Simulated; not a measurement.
# 1T-PbBrI monolayer in a perpendicular field

Aim: how the 1T-PbBrI monolayer screens a field along its normal, and what the field does to its bands. A positive field points along +c.

Calculated with an electronic-structure code; plane-wave DFT, PBE-D3(BJ), built-in PAW (set soft_1); PAW set soft_1.

**1. The starting structure**

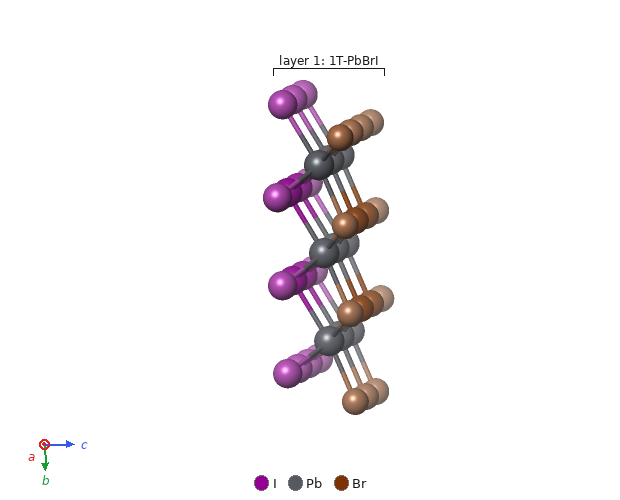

The starting structure, seen from the side, with the c axis across the page (iodine purple, lead dark grey, bromine brown). 2×2×1 cells are drawn. Some periodic images of atoms are drawn too.

The cell holds 3 atoms: 1 I, 1 Pb and 1 Br. Its edges and angles: a = 4.142 Å, b = 4.142 Å, c = 35.988 Å, α = 90.0°, β = 90.0°, γ = 120.0°. Vacuum lies along c.

**2. Relaxation**

The starting cell is a guess, so the in-plane lattice and the atoms are relaxed first, with the slab cut off from its images along the normal.

The input, input.yaml:

```yaml
crystal:
  lattice:
    - [4.142421, 0.0, 0.0]
    - [-2.0712105, 3.5874418192, 0.0]
    - [0.0, 0.0, 35.9878610306]
  atoms:
    - { symbol: I, position: [0.6666666667, 0.3333333333, 0.4654347194] }
    - { symbol: Pb, position: [0.0, 0.0, 0.5057339882] }
    - { symbol: Br, position: [0.3333333333, 0.6666666667, 0.5345652806] }
  periodic: [true, true, false]
kpoints:
  mp_grid: { grid: [12, 12, 1] }
hamiltonian:
  xc: pbe
  dispersion: d3bj
  pseudopotentials: { kind: paw, paw: { folder: soft_1 } }
scf:
  occupations: { method: fermi_dirac, width: 0.05 }
  convergence: { dr2_threshold: 1.0e-09 }
relax:
  f_tol: 0.004
  max_steps: 90
  cell: {}
output:
  write_potential: true
  write_density: true
  volumetric_format: npy
```

On the command line:

```sh
> dft run input.yaml --threads 2 --pin off --max-ram 3072MiB --backend cpu --events-out ev --progress --plain --runs-dir out
```

Numbers of over 12 decimals in the logs are rounded to 6 here.

Output:

```text
Warning: relax.cell: scf.convergence.dr2_threshold = 1e-9 eV is looser than the 1.92373453089e-10 eV advised for a relaxation that steers and ends on the stress (1e-10 eV for each atom of the cell: 3, times the square of relax.cell.stress_2d_tol = 0.05 N/m over 12.5 Å (the atoms' height at the walk's start and 5 Å past either face), 4.004e-2 GPa, over a crystal's default 0.05). What an SCF threshold leaves in a stress goes as its square root, and in the free energy as the threshold itself, and one threshold admits the most on a small cell: [figures from the program's tests cut] Set scf.convergence.dr2_threshold to 1.92373453089e-10 eV or tighter. [rest of the remark cut]
Engine: dft, x86_64-unknown-linux-gnu
Pseudopotentials: kind: paw
Pseudopotential: I, paw, valence charge 17, recommended cutoff 420 eV (normal), soft_1/I.paw
Pseudopotential: Pb, paw, valence charge 14, recommended cutoff 420 eV (normal), soft_1/Pb.paw
Pseudopotential: Br, paw, valence charge 7, recommended cutoff 420 eV (normal), soft_1/Br.paw
Functional definition: PBE
  parameter kappa = 0.804
  parameter beta = 0.066725
  exchange = pbe_x(kappa = kappa, mu = beta*pi^2/3)
  correlation = pbe_c(beta = beta)
Crystal: 3 atoms, lattice volume = 534.805 Å³
Basis set: ecut = 420 eV, 10309 PW (Γ), exchange–correlation on 60×60×486 points (8 copies of the dense FFT grid, shifted against one another)
Bands: 23, of which v1, the nominal top of the filled ones, is band 19 counted from 1 (18 counted from 0)
Symmetry: 6 space group operations
Space group: P3m1 (ITA 156), of the structure as read, at distance tolerance 8.1e-5 Å
k-points: 19 of 144 (time reversal used)
Non-local potential: I, projectors of the file, l = 0: 2, l = 1: 2, l = 2: 2, l = 3: 1
Non-local potential: Pb, projectors of the file, l = 0: 2, l = 1: 2, l = 2: 2, l = 3: 1
Non-local potential: Br, projectors of the file, l = 0: 2, l = 1: 2, l = 2: 2
PAW form: soft (Blöchl's): semilocal exchange-correlation on the pseudo side does not see the compensation charge
PAW one-centre angular grid: I, 590 points (default); XC on 64 Gauss nodes
PAW one-centre angular grid: Pb, 590 points (default); XC on 64 Gauss nodes
PAW one-centre angular grid: Br, 110 points (default); XC on 64 Gauss nodes
Initial density: superposition of atomic densities (neutral atoms: chi_scale 0, normalization atom)
Initial wavefunctions: pseudopotential atomic-orbital guess
Functional: x = pbe(κ = 0.804, μ = 0.219515), c = pbe(β = 0.066725)
iter 1 solved again at ethr=1.30e-3 eV; its pass at ethr=3.10e-3 eV (dr2=4.94e-1 eV) is discarded
SCF iter   1: F=—  HF=-22204.799354 eV  |F-HF|=—  |Δ(HF+E_count)|=         —  Δρ=7.54e-3  dr2=4.97e-1  ethr=1.30e-3  ⟨swp⟩=1.5  Hψ=5003  notcnv=0
preconditioner: auto → Resta (q_TF=auto, 1.756 Å⁻¹)  ε∞=1.3  [insulator: Δε(μ)=1.587 eV  Ē_g=14.575 eV  σ=0.050 eV  W_gap=1.00  n_scr=26 (ndim 8)  ℏωp=8.5 eV  f_vac=0.814  D(μ)=0.00/eV (n_scr^D=0)  ε∞_Penn≈1.3  vacuum switching on, ρ_ref=1.5e-2 e/Å³]
SCF iter   2: F=—  HF=-22204.653324 eV  |F-HF|=—  |Δ(HF+E_count)|=   1.46e-1  Δρ=2.66e-3  dr2=4.54e-2  ethr=1.30e-3  ⟨swp⟩=3.8  Hψ=882  notcnv=0
SCF iter   3: F=—  HF=-22204.664391 eV  |F-HF|=—  |Δ(HF+E_count)|=   1.11e-2  Δρ=1.50e-3  dr2=8.58e-2  ethr=1.20e-4  ⟨swp⟩=5.6  Hψ=1224  notcnv=0
SCF iter   4: F=—  HF=-22204.656463 eV  |F-HF|=—  |Δ(HF+E_count)|=   7.93e-3  Δρ=8.96e-4  dr2=2.19e-2  ethr=1.20e-4  ⟨swp⟩=5.2  Hψ=1088  notcnv=0
SCF iter   5: F=—  HF=-22204.654475 eV  |F-HF|=—  |Δ(HF+E_count)|=   1.99e-3  Δρ=2.99e-4  dr2=2.14e-3  ethr=5.76e-5  ⟨swp⟩=2.9  Hψ=746  notcnv=0
SCF iter   6: F=—  HF=-22204.654444 eV  |F-HF|=—  |Δ(HF+E_count)|=   3.14e-5  Δρ=6.55e-5  dr2=1.88e-5  ethr=5.63e-6  ⟨swp⟩=3.2  Hψ=855  notcnv=0
SCF iter   7: F=—  HF=-22204.654439 eV  |F-HF|=—  |Δ(HF+E_count)|=   4.29e-6  Δρ=2.44e-5  dr2=2.31e-6  ethr=4.94e-8  ⟨swp⟩=3.5  Hψ=1007  notcnv=0
SCF iter   8: F=—  HF=-22204.654552 eV  |F-HF|=—  |Δ(HF+E_count)|=   1.12e-4  Δρ=6.22e-6  dr2=4.71e-7  ethr=6.09e-9  ⟨swp⟩=3.2  Hψ=931  notcnv=0
SCF iter   9: F=—  HF=-22204.654552 eV  |F-HF|=—  |Δ(HF+E_count)|=   6.20e-8  Δρ=2.67e-6  dr2=5.79e-8  ethr=1.24e-9  ⟨swp⟩=3.3  Hψ=833  notcnv=0
SCF iter  10: F=—  HF=-22204.654552 eV  |F-HF|=—  |Δ(HF+E_count)|=   2.35e-9  Δρ=1.14e-6  dr2=1.96e-8  ethr=1.52e-10  ⟨swp⟩=3.1  Hψ=943  notcnv=0
SCF iter  11: F=-22204.654552 eV  HF=-22204.654552 eV  |F-HF|=3.06e-10  |Δ(HF+E_count)|=   2.96e-9  Δρ=3.44e-7  dr2=4.59e-10  ethr=2.63e-12  ⟨swp⟩=11.7  Hψ=4121  notcnv=0
SCF 1 converged in 11 iterations: F = -22204.654552 eV  dr2 = 4.59e-10
  greatest PAW one-centre occupation: 0.999 electrons in one spin orbital (limit 2), on the I atom at site 0 (counted from 0), in its partial waves of l = 2
relax step   1: F+E_penalty+E_count = -22204.65455156 eV  Δ(F+E_penalty+E_count) = +0.000e0 eV  max|allowed force component| = 4.968e0 eV/Å  Δτ_max = 0.0000 Å  P = +19.782 N/m  Ω = 534.805 Å³  fix = [c, alpha, beta]  reactions: c +0.000 N/m  (11 SCF iters, accepted)
Crystal: 3 atoms, lattice volume = 546.518 Å³
Basis set: ecut = 420 eV, 10531 PW (Γ), exchange–correlation on 60×60×486 points (8 copies of the dense FFT grid, shifted against one another)
Initial density: handed on by an earlier stage of this run
Initial wavefunctions: those handed on with the density
iter 1 solved again at ethr=1.07e-4 eV; its pass at ethr=3.10e-3 eV (dr2=4.07e-2 eV) is discarded
SCF iter   1: F=—  HF=-22206.427192 eV  |F-HF|=—  |Δ(HF+E_count)|=         —  Δρ=1.97e-3  dr2=4.15e-2  ethr=1.07e-4  ⟨swp⟩=3.1  Hψ=3827  notcnv=0
preconditioner: auto → Resta (q_TF=auto, 1.750 Å⁻¹)  ε∞=1.4  [insulator: Δε(μ)=1.974 eV  Ē_g=14.066 eV  σ=0.050 eV  W_gap=1.00  n_scr=38 (ndim 8)  ℏωp=8.4 eV  f_vac=0.809  D(μ)=0.00/eV (n_scr^D=0)  ε∞_Penn≈1.4  vacuum switching on, ρ_ref=1.4e-2 e/Å³]
SCF iter   2: F=—  HF=-22206.422010 eV  |F-HF|=—  |Δ(HF+E_count)|=   5.18e-3  Δρ=1.07e-3  dr2=2.76e-2  ethr=1.07e-4  ⟨swp⟩=5.0  Hψ=1072  notcnv=0
SCF iter   3: F=—  HF=-22206.419901 eV  |F-HF|=—  |Δ(HF+E_count)|=   2.11e-3  Δρ=7.17e-4  dr2=1.14e-2  ethr=7.25e-5  ⟨swp⟩=4.9  Hψ=854  notcnv=0
SCF iter   4: F=—  HF=-22206.418695 eV  |F-HF|=—  |Δ(HF+E_count)|=   1.21e-3  Δρ=4.10e-4  dr2=1.09e-3  ethr=3.01e-5  ⟨swp⟩=1.9  Hψ=629  notcnv=0
SCF iter   5: F=—  HF=-22206.418700 eV  |F-HF|=—  |Δ(HF+E_count)|=   4.63e-6  Δρ=1.24e-4  dr2=5.90e-5  ethr=2.86e-6  ⟨swp⟩=2.6  Hψ=786  notcnv=0
SCF iter   6: F=—  HF=-22206.418729 eV  |F-HF|=—  |Δ(HF+E_count)|=   2.93e-5  Δρ=2.59e-5  dr2=2.05e-6  ethr=1.55e-7  ⟨swp⟩=3.2  Hψ=943  notcnv=0
[...]
[... from here on, the SCF cycles and remarks between the steps are left out ...]
relax step   4: F+E_penalty+E_count = -22207.90020893 eV  Δ(F+E_penalty+E_count) = -4.643e-1 eV  max|allowed force component| = 5.464e-1 eV/Å  Δτ_max = 0.1989 Å  P = +2.525 N/m  Ω = 565.204 Å³  energy of the carried Pulay correction = -7.882e-4 eV  fix = [c, alpha, beta]  reactions: c +0.000 N/m  (9 SCF iters, accepted)
relax step   5: F+E_penalty+E_count = -22207.94065236 eV  Δ(F+E_penalty+E_count) = -4.044e-2 eV  max|allowed force component| = 5.134e-1 eV/Å  Δτ_max = 0.2000 Å  P = +0.044 N/m  Ω = 578.308 Å³  energy of the carried Pulay correction = -1.115e-3 eV  fix = [c, alpha, beta]  reactions: c +0.000 N/m  (10 SCF iters, accepted)
relax step   6: F+E_penalty+E_count = -22207.99689957 eV  Δ(F+E_penalty+E_count) = -5.625e-2 eV  max|allowed force component| = 9.857e-2 eV/Å  Δτ_max = 0.1132 Å  P = +0.487 N/m  Ω = 589.462 Å³  energy of the carried Pulay correction = -1.387e-3 eV  fix = [c, alpha, beta]  reactions: c +0.000 N/m  (9 SCF iters, accepted)
relax step   7: F+E_penalty+E_count = -22208.01040085 eV  Δ(F+E_penalty+E_count) = -1.350e-2 eV  max|allowed force component| = 4.206e-2 eV/Å  Δτ_max = 0.0574 Å  P = +0.398 N/m  Ω = 604.707 Å³  energy of the carried Pulay correction = -1.750e-3 eV  fix = [c, alpha, beta]  reactions: c +0.000 N/m  (9 SCF iters, accepted)
relax step   8: F+E_penalty+E_count = -22208.01529691 eV  Δ(F+E_penalty+E_count) = -4.896e-3 eV  max|allowed force component| = 4.282e-2 eV/Å  Δτ_max = 0.0304 Å  P = +0.133 N/m  Ω = 619.355 Å³  energy of the carried Pulay correction = -2.090e-3 eV  fix = [c, alpha, beta]  reactions: c +0.000 N/m  (9 SCF iters, accepted)
relax step   9: F+E_penalty+E_count = -22208.01575680 eV  Δ(F+E_penalty+E_count) = -4.599e-4 eV  max|allowed force component| = 6.808e-3 eV/Å  Δτ_max = 0.0045 Å  P = +0.011 N/m  Ω = 622.915 Å³  energy of the carried Pulay correction = -2.171e-3 eV  fix = [c, alpha, beta]  reactions: c +0.000 N/m  (8 SCF iters, accepted)
relax step  10: F+E_penalty+E_count = -22208.01576154 eV  Δ(F+E_penalty+E_count) = -4.741e-6 eV  max|allowed force component| = 3.095e-4 eV/Å  Δτ_max = 0.0027 Å  P = +0.005 N/m  Ω = 623.702 Å³  energy of the carried Pulay correction = -2.189e-3 eV  fix = [c, alpha, beta]  reactions: c +0.000 N/m  (6 SCF iters, accepted)
Initial wavefunctions: pseudopotential atomic-orbital guess (no wavefunctions were taken with the density)
iter 1 solved again at ethr=3.26e-6 eV; its pass at ethr=3.10e-3 eV (dr2=1.24e-3 eV) is discarded
SCF iter   1: F=—  HF=-22208.000758 eV  |F-HF|=—  |Δ(HF+E_count)|=         —  Δρ=2.64e-4  dr2=1.73e-5  ethr=3.26e-6  ⟨swp⟩=4.3  Hψ=4748  notcnv=0
preconditioner: auto → Resta (q_TF=auto, 1.711 Å⁻¹)  ε∞=1.4  [insulator: Δε(μ)=2.778 eV  Ē_g=13.139 eV  σ=0.050 eV  W_gap=1.00  n_scr=60 (ndim 8)  ℏωp=7.9 eV  f_vac=0.793  D(μ)=0.00/eV (n_scr^D=0)  ε∞_Penn≈1.4  vacuum switching on, ρ_ref=1.3e-2 e/Å³]
SCF iter   2: F=—  HF=-22208.012153 eV  |F-HF|=—  |Δ(HF+E_count)|=   1.14e-2  Δρ=1.32e-4  dr2=3.94e-6  ethr=4.55e-8  ⟨swp⟩=3.9  Hψ=1197  notcnv=0
SCF iter   3: F=—  HF=-22208.017090 eV  |F-HF|=—  |Δ(HF+E_count)|=   4.94e-3  Δρ=3.08e-5  dr2=3.43e-6  ethr=1.04e-8  ⟨swp⟩=3.8  Hψ=901  notcnv=0
SCF iter   4: F=—  HF=-22208.017368 eV  |F-HF|=—  |Δ(HF+E_count)|=   2.78e-4  Δρ=1.53e-5  dr2=2.48e-6  ethr=9.01e-9  ⟨swp⟩=2.9  Hψ=723  notcnv=0
SCF iter   5: F=—  HF=-22208.017446 eV  |F-HF|=—  |Δ(HF+E_count)|=   7.78e-5  Δρ=7.34e-6  dr2=1.84e-7  ethr=6.53e-9  ⟨swp⟩=1.9  Hψ=490  notcnv=0
SCF iter   6: F=—  HF=-22208.017476 eV  |F-HF|=—  |Δ(HF+E_count)|=   3.03e-5  Δρ=2.34e-6  dr2=2.51e-8  ethr=4.84e-10  ⟨swp⟩=2.8  Hψ=717  notcnv=0
SCF iter   7: F=—  HF=-22208.017481 eV  |F-HF|=—  |Δ(HF+E_count)|=   5.10e-6  Δρ=4.92e-7  dr2=1.04e-9  ethr=6.60e-11  ⟨swp⟩=2.7  Hψ=863  notcnv=0
SCF iter   8: F=-22208.017482 eV  HF=-22208.017482 eV  |F-HF|=3.85e-8  |Δ(HF+E_count)|=   3.92e-7  Δρ=1.61e-7  dr2=1.45e-10  ethr=2.63e-12  ⟨swp⟩=17.8  Hψ=3749  notcnv=0
SCF 11 converged in 8 iterations: F = -22208.017482 eV  dr2 = 1.45e-10
relax step  11: F+E_penalty+E_count = -22208.01748192 eV  Δ(F+E_penalty+E_count) = -1.720e-3 eV  max|allowed force component| = 4.455e-4 eV/Å  Δτ_max = 0.0000 Å  P = +0.012 N/m  Ω = 623.702 Å³  fix = [c, alpha, beta]  reactions: c +0.000 N/m  stress off target by 1.20e-2 N/m on what of the cell is left free  SCF on the basis re-selected at this cell (its energy is not comparable with the rows above)  (8 SCF iters)
basis re-selected at this cell: Δ(F+E_penalty+E_count) = -1.720e-3 eV, ΔP = +0.007 N/m vs the last step (what re-selecting the basis moved, of the pressure what is left beyond the Pulay correction that the steps carried, after the strain that the cell walked since its last selection, with what the two solves' SCF thresholds leave and, on support functions, any second-order correction that the steps lacked; it is no m [...]
WARN: The output density's exchange-correlation potential varies sharply where the density is thin. Do not read a vacuum level from v_tot or v_xc, or from such a field of the output density. On a cell that repeats whose density bears no net charge and no dipole along the vacuum's axis use v_es (v_loc + v_h of the components); under efield.dipole_correction with no amplitude use v_es + v_field, which holds any externa [...]
SCF converged after 8 iterations
Free energy (F): -22208.017482 eV
Harris-Foulkes:  -22208.017482 eV  (|F-HF|=3.85e-8)
Internal energy: -22208.017482 eV  (E = F + TS)
E sigma→0 (E₀):  -22208.017482 eV
Fermi energy:    -5.200159 eV
--- Per-component energies (eV) ---
  E_band       = -922.583643
  E_kinetic    = 580.890637
  E_local      = -58763.402909  (includes V_loc(G=0)·N_el)
  E_nonlocal   = 471.335475
  E_hartree    = 28871.701250
  E_xc         = -511.007163
  E_vxc        = -357.901918  (∫ρ·V_xc dr)
  E_paw        = -17486.673076  (= ΣΔE_a)
  E_vpaw       = -596.905176  (= ΣTr[D̂ρ^β])
  E_aug_tail   = -0.002507  (compensation charges beyond the density's cutoff)
  E_ewald      = 24629.726165
  E_disp       = -0.585355  (pairwise vdW)
  E_smearing   = -0.000000  (= −TS)
  E_closure    = -0.000000  (closes the sum)
  Σ components = -22208.017482   (vs F -22208.017482, Δ=0.00e0)
--- Forces (eV/Å), atoms counted from 1 ---
  atom   1  I      0.00000000     0.00000000     0.00044415
  atom   2  Pb     0.00000000     0.00000000    -0.00008282
  atom   3  Br    -0.00000000    -0.00000000    -0.00036545
  max |Σ_I F_I| component: 4.13e-6 eV/Å
--- 2D stress c σ (N/m, compression-positive) ---
        0.012038      -0.000000      -0.000000
       -0.000000       0.012038      -0.000000
       -0.000000      -0.000000       0.000000
  P = ½ c Tr σ = 0.0120 N/m
--- Band table (eV; the first three rows and the last of 19) ---
  k-point 0: bands = [... 15 lower, -7.7651, -7.0326, -6.9785, -6.9785, -3.8984, -2.6997, -2.6997, -0.6752]
  k-point 1: bands = [... 15 lower, -7.7574, -7.2685, -7.0037, -6.8179, -3.7005, -2.7866, -2.6382, -0.5494]
  k-point 2: bands = [... 15 lower, -7.8238, -7.5732, -7.0682, -6.6965, -3.4292, -2.7156, -2.4893, -0.3458]
  k-point 18: bands = [... 15 lower, -8.8006, -7.6642, -7.5091, -6.7619, -2.6339, -2.2907, -1.8337, 1.0798]
--- Relaxed structure (10 steps of the walk, 10 accepted, 1 SCFs on fresh bases) ---
  F+E_penalty+E_count = -22208.01748192 eV   max|allowed force component| = 4.455e-4 eV/Å   (the final SCF, on the basis selected at the relaxed cell)
  cell:  # Å, volume = 623.7024 Å³
    - [4.473479, 0, 0]
    - [-2.236739, 3.874146, 0]
    - [0, 0, 35.9878610306]
  atoms:
    - { symbol: I, position: [0.666667, 0.333333, 0.450406] }
    - { symbol: Pb, position: [-5.757919761847287e-19, 0, 0.504839] }
    - { symbol: Br, position: [0.333333, 0.666667, 0.550489] }
```

Elapsed: 1.9 min, on 2 threads of Intel Xeon Platinum 8375C at 2.90GHz (Ice Lake), shared host; peak memory 1 GiB.

The steps of the relaxation:

```tsv
step	energy less that of the first step (eV)	largest force component (eV/Å)	volume (Å³)
1	0.0000	4.9678	534.80
2	-1.7643	3.1620	546.52
3	-2.7814	1.7472	556.08
4	-3.2457	0.5464	565.20
5	-3.2861	0.5134	578.31
6	-3.3423	0.0986	589.46
7	-3.3558	0.0421	604.71
8	-3.3607	0.0428	619.35
9	-3.3612	0.0068	622.92
10	-3.3612	0.0003	623.70
11*	-3.3629	0.0004	623.70
```

Relaxation steps marked * repeat the geometry before them on a plane-wave basis chosen anew for their cell, so energy and pressure can jump there.

The run keeps the 6 symmetry operations that it works with, so distortions that break them were not tested.

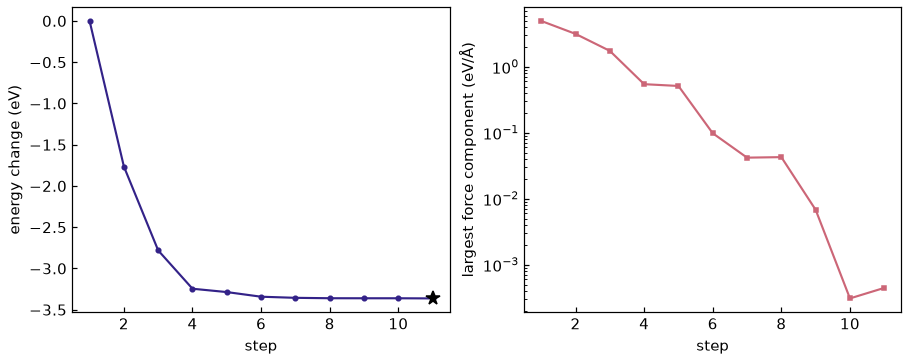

Energy and largest force along the relaxation. Stars mark steps on a basis chosen anew.

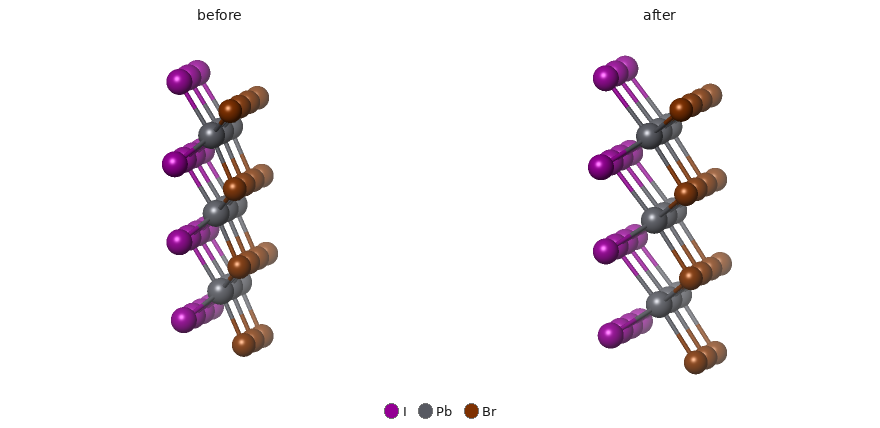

Before and after, at one scale.

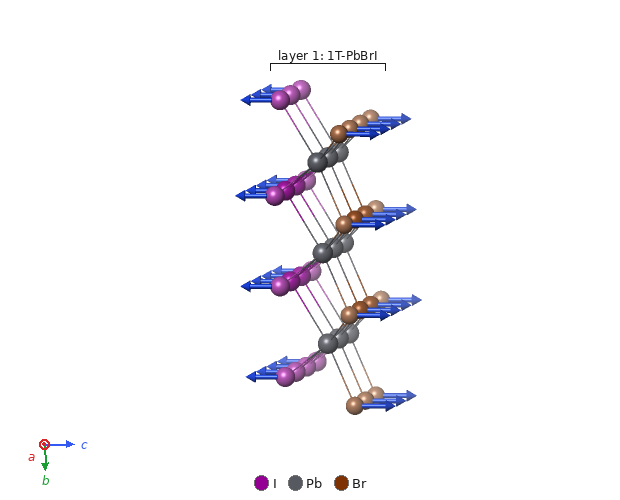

Displacements in the relaxation, exaggerated, measured against the changing cell; the longest in the cell stands for 0.57 Å. 2×2×1 cells are drawn. Some periodic images of atoms are drawn too.

```tsv
cell as run	before	after	change
a (Å)	4.142	4.473	+8.0 %
b (Å)	4.142	4.473	+8.0 %
```

The atoms that moved most (Å, along periodic axes as changes of fractional coordinates times the final cell, across vacuum about the mean position):

```tsv
atom	dx	dy	dz	length
Br3	0.000	0.000	0.573	0.573
I1	0.000	0.000	-0.541	0.541
Pb2	0.000	0.000	-0.032	0.032
```

The relaxed structure:

```cif
data_structure
_symmetry_space_group_name_H-M 'P 1'
_symmetry_Int_Tables_number 1
_cell_length_a 4.4735
_cell_length_b 4.4735
_cell_length_c 35.9879
_cell_angle_alpha 90.000
_cell_angle_beta 90.000
_cell_angle_gamma 120.000
_cell_volume 623.70
loop_
_atom_site_label
_atom_site_type_symbol
_atom_site_fract_x
_atom_site_fract_y
_atom_site_fract_z
_atom_site_occupancy
I1 I 0.66667 0.33333 0.45041 1
Pb2 Pb 0.00000 0.00000 0.50484 1
Br3 Br 0.33333 0.66667 0.55049 1
```

Numbers from this step:

| Property | Result |
| --- | --- |
| gap on the k-mesh | 2.777 eV |

The lattice constant a goes from 4.142 to 4.473 Å.

[end of part 1 of 2]

[Logs are printed without paths, hosts, clocks, repeated set-up lines and the standing remarks that a program may print on its own settings, such as how far it seeks lower states.]

[Hosts, paths, dates, database ids (printed as entryN), source tags and the programs' standing remarks are cut or masked in the printed files.]

[Maps of the electrostatic potential energy from the program leave out the sawtooth potential of an applied field or a dipole correction, so their vacuum need not be flat; planar profiles and work functions include it.]
